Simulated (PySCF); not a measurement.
**NMR shielding calculation, with input and output: C5H6F2**

C5H6F2, computed with GIAO WP04/pcSseg-1 NMR shielding, non-relativistic, gas phase (PySCF 2.14.0).

The geometry comes from this level: PBE0-D3(BJ)/def2-SVP. Figures and captions count atoms from 1; the log counts them from 0 in places.

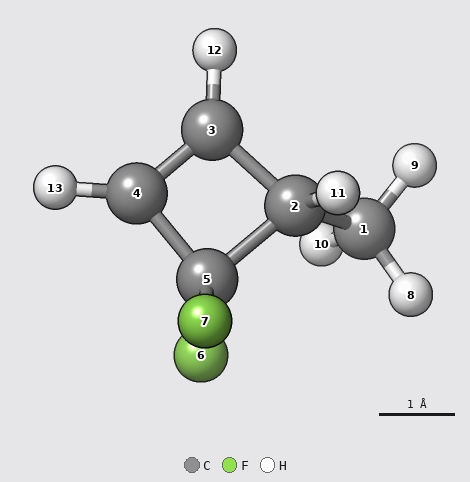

Figure 1. The input geometry (ball-and-stick view, seen at a tilt; atoms are numbered from 1 in the order of the input).

Results in brief

- outcome: converged
- total energy: −401.968092 hartree
- HOMO: −9.22 eV
- LUMO: −2.67 eV
- dipole moment: 2.64 D
- isotropic shielding, C: 15.5 to 155.5 ppm
- isotropic shielding, F: 295.2 to 309.7 ppm
- isotropic shielding, H: 25.0 to 30.5 ppm
- hardware: 1 CPU thread, shared host
- wall time: 13 s
- peak memory: 0.8 GiB

Input file
```
{"job": {"kind": "nmr", "xc": "WP04", "basis": "pcSseg-1", "pop": false}, "charge": 0, "multiplicity": 1}
C     -1.389133    -0.236270     0.836544
C     -0.476708     0.235782    -0.275586
C      0.660540     1.183121     0.072490
C      1.647532     0.359447    -0.307948
C      0.676225    -0.717827    -0.701924
F      0.750934    -1.864563     0.010485
F      0.676086    -1.076376    -2.003146
H     -2.032929    -1.059368     0.492475
H     -2.040890     0.581957     1.178930
H     -0.807908    -0.597023     1.697786
H     -1.056141     0.561113    -1.156822
H      0.653375     2.193875     0.489315
H      2.736767     0.421177    -0.341634
```

The first line tells a small driver script what to run in PySCF; the rest is the geometry in Å.

Launch command:
```bash
OMP_NUM_THREADS=1 python <driver script> task.json out
```

Log
```
coarse grid: 11328 points
cycle   1  E = -401.6956801165  dE =  9.237e-01  |g| = 1.093e+00  |ddm| = 3.293e+00
cycle   2  E = -401.4809361229  dE =  2.147e-01  |g| = 1.624e+00  |ddm| = 1.563e+00
cycle   3  E = -401.8829449927  dE = -4.020e-01  |g| = 1.606e-01  |ddm| = 9.833e-01
cycle   4  E = -401.8883261026  dE = -5.381e-03  |g| = 4.529e-02  |ddm| = 1.573e-01
cycle   5  E = -401.8887570623  dE = -4.310e-04  |g| = 1.582e-02  |ddm| = 4.462e-02
cycle   6  E = -401.8888078952  dE = -5.083e-05  |g| = 6.374e-03  |ddm| = 1.448e-02
cycle   7  E = -401.8888172784  dE = -9.383e-06  |g| = 1.951e-03  |ddm| = 5.880e-03
final grid: 111480 points
cycle   8  E = -401.9680668090  dE = -4.953e-05  |g| = 1.088e-02  |ddm| = 3.848e-02
cycle   9  E = -401.9680231041  dE =  4.370e-05  |g| = 1.825e-02  |ddm| = 2.098e-02
cycle  10  E = -401.9680907777  dE = -6.767e-05  |g| = 2.290e-03  |ddm| = 1.369e-02
cycle  11  E = -401.9680920725  dE = -1.295e-06  |g| = 4.919e-04  |ddm| = 1.945e-03
cycle  12  E = -401.9680921200  dE = -4.744e-08  |g| = 1.925e-04  |ddm| = 4.214e-04
cycle  13  E = -401.9680921271  dE = -7.089e-09  |g| = 2.815e-05  |ddm| = 1.282e-04
cycle  14  E = -401.9680921272  dE = -1.502e-10  |g| = 1.183e-05  |ddm| = 3.281e-05
```

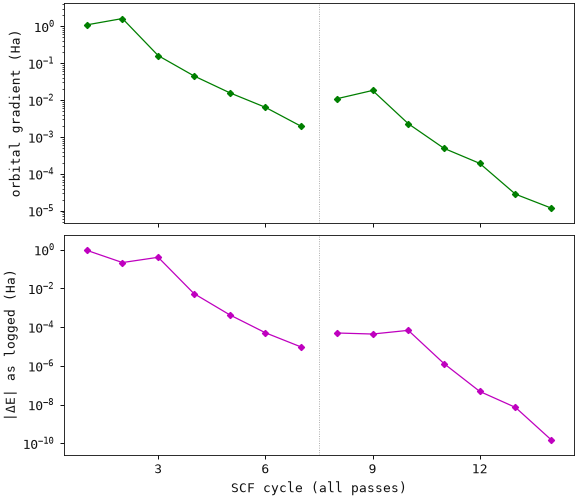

Figure 2. Convergence of the self-consistent field: orbital gradient and size of the energy change against the SCF cycle. The dotted line marks the change from a coarse to the final integration grid. The first 7 cycles use a coarse grid, the final grid takes over at cycle 8, and the field converges after 14 cycles in all.

```
converged SCF energy = -401.9680921272

GIAO shielding tensors (ppm)
atom      isotropic    diamagn.    paramagn.     s11        s22        s33       span
  0 C      155.495     246.549     -91.054    146.417    150.738    169.330     22.913
  1 C      115.019     250.892    -135.873    102.649    111.225    131.182     28.533
  2 C       15.462     255.152    -239.690   -107.843     10.464    143.766    251.609
  3 C       30.949     256.642    -225.693    -77.366     46.311    123.902    201.268
  4 C       45.199     245.111    -199.912     28.005     39.223     68.368     40.362
  5 F      309.739     477.233    -167.494    207.032    354.941    367.244    160.211
  6 F      295.191     475.641    -180.450    193.877    338.500    353.196    159.319
  7 H       30.149      29.056       1.094     26.391     28.267     35.791      9.400
  8 H       30.401      28.782       1.620     26.635     28.147     36.422      9.788
  9 H       30.488      30.088       0.400     27.102     29.614     34.749      7.648
 10 H       28.468      30.671      -2.203     25.590     28.663     31.150      5.560
 11 H       25.033      31.348      -6.315     23.395     25.698     26.007      2.612
 12 H       25.445      30.890      -5.445     24.642     24.997     26.697      2.055
```

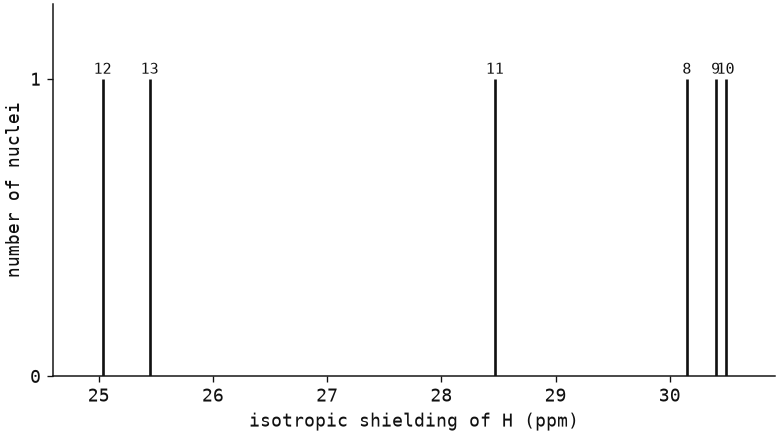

Figure 3. Isotropic shieldings of the hydrogen nuclei in this fixed geometry, labelled by atom number; shielding grows to the right, so chemical shift grows to the left. The least shielded is H12 (25.0 ppm), the most shielded H10 (30.5 ppm).

Hardware: one thread of Arm Neoverse V2. The machine was shared with other jobs.
